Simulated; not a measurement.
## Electronic structure of Cl2GeH (doublet) in real space

Input

```
crystal:
  periodic: [false, false, false]
  atoms:
    - { symbol: Cl, position_ang: [-1.6863, 0.7124, -0.6085] }
    - { symbol: Ge, position_ang: [0.1857, -0.2194, -0.4264] }
    - { symbol: Cl, position_ang: [0.1768, -1.4202, 1.3594] }
    - { symbol: H, position_ang: [1.3793, 0.8669, -0.3448] }
basis:
  gaussian:
    orbitals: def2-SVP
hamiltonian:
  xc: cam_b3lyp
magnetization:
  spin_polarized: true
  initial_magnetization: 1.0
output:
  orbitals: {}
  forces: true
```

Run with:

```sh
python run_methods.py
```

Not at a stationary point (largest force 1.7 eV/Å).

Method: SCF cam_b3lyp, Gaussian basis.

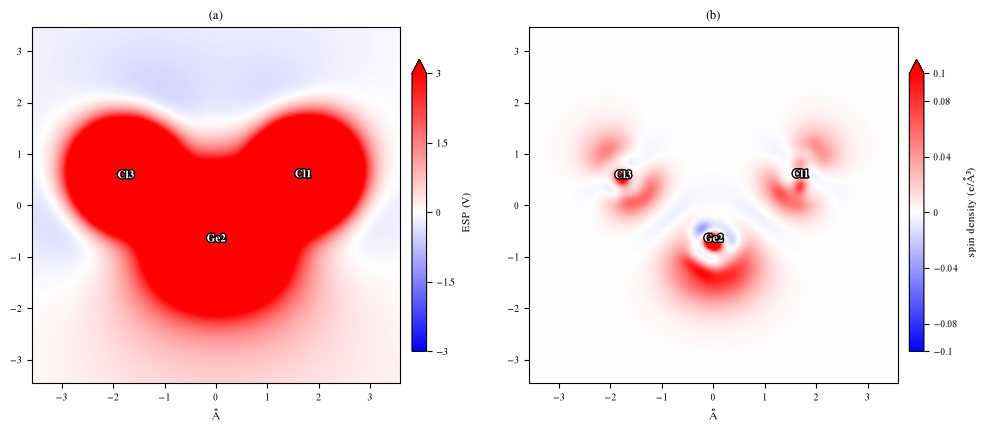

Figure 1. (a) electrostatic potential; (b) spin density (α minus β) on the plane of atoms Cl1, Ge2 and Cl3.

**Interpret the plot.**

- Atoms in the plane: Cl and Ge.
- The unpaired spin (1 electron) lies mostly on Ge2 (about 0.7), H4 (about 0.1), Cl3 (about 0.1) and Cl1 (about 0.1), in electrons by Hirshfeld's partition.
- In this plane, outside the dense part of the molecule, the potential is most negative (−0.5 V) near Cl3.

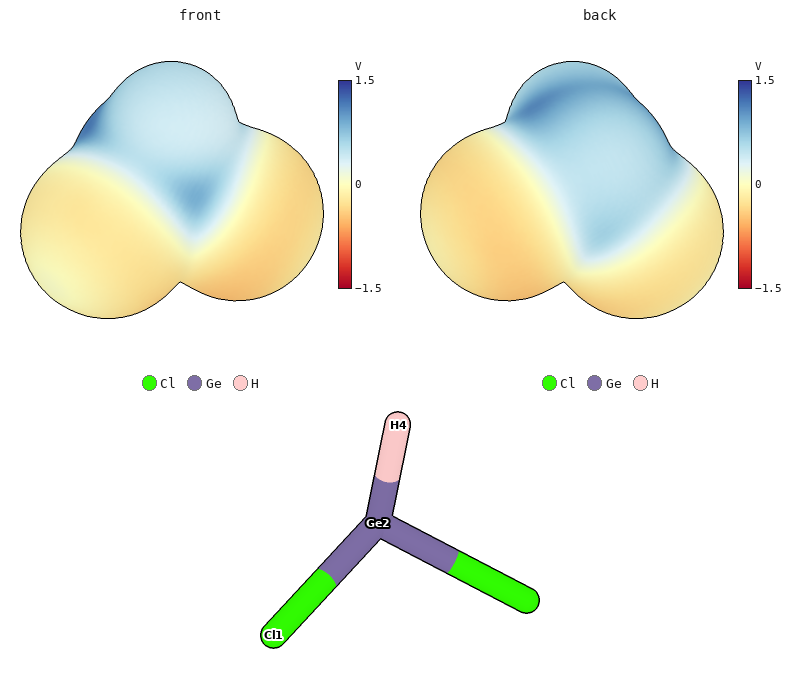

Figure 2. The molecular electrostatic potential painted on the density surface at 0.001 e/bohr³, seen from the front and from behind; the colour scale runs from red (negative) to blue (positive). The bare structure is drawn below in the same view.

**Where is the surface potential most negative and most positive?**

The most negative region (about −0.5 V, or −12 kcal/mol for a unit charge) lies over Cl3, the most positive (about +1.1 V, or +25 kcal/mol for a unit charge) over Ge2.

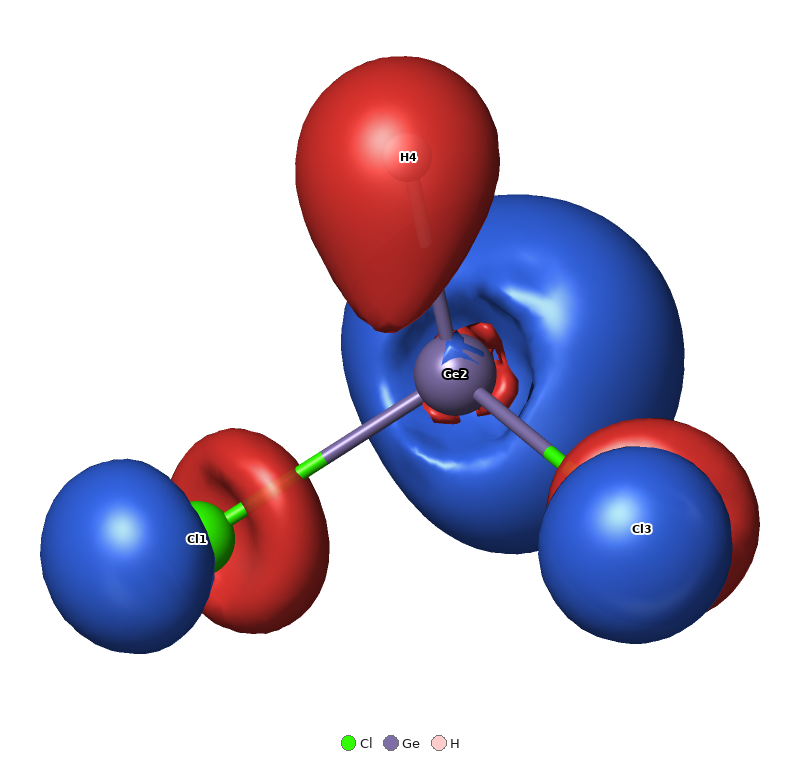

Figure 3. The HOMO (α) at ±0.15 Å⁻³ᐟ² (blue and red are the two phases), seen at a tilt.

**What is the character of this orbital?**

It lies mainly on Ge2 (about 60 %), Cl3 (about 15 %), Cl1 (about 15 %) and H4 (about 10 %). Its energy is −7.89 eV.

Run time: the run behind this (4 atoms in its input) took 4.8 s (wall time) on one thread of Arm Neoverse V1. The host was shared with other jobs. The program was a development build.
